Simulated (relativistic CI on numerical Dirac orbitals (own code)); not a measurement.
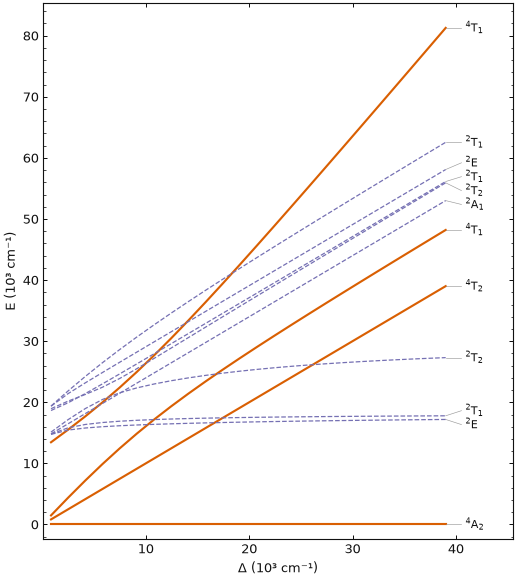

Energies of the terms of d³ in an octahedral field as Δ is swept, with B = 830 cm⁻¹, C = 3,560 cm⁻¹. Parametric ligand-field model of a d shell (Racah B and C, crystal field, no spin-orbit coupling), computed by exact diagonalisation. Parity subscripts are left off.

### Where does the ground state change, and which bands are spin-allowed?

The ground term is ⁴A₂ over the whole range. At Δ = 30,710 cm⁻¹ the lowest spin-allowed transitions from ⁴A₂ go to ⁴T₂ at 30,700 cm⁻¹ (326 nm), ⁴T₁ at 39,600 cm⁻¹ (252 nm) and ⁴T₁ at 64,900 cm⁻¹ (154 nm).
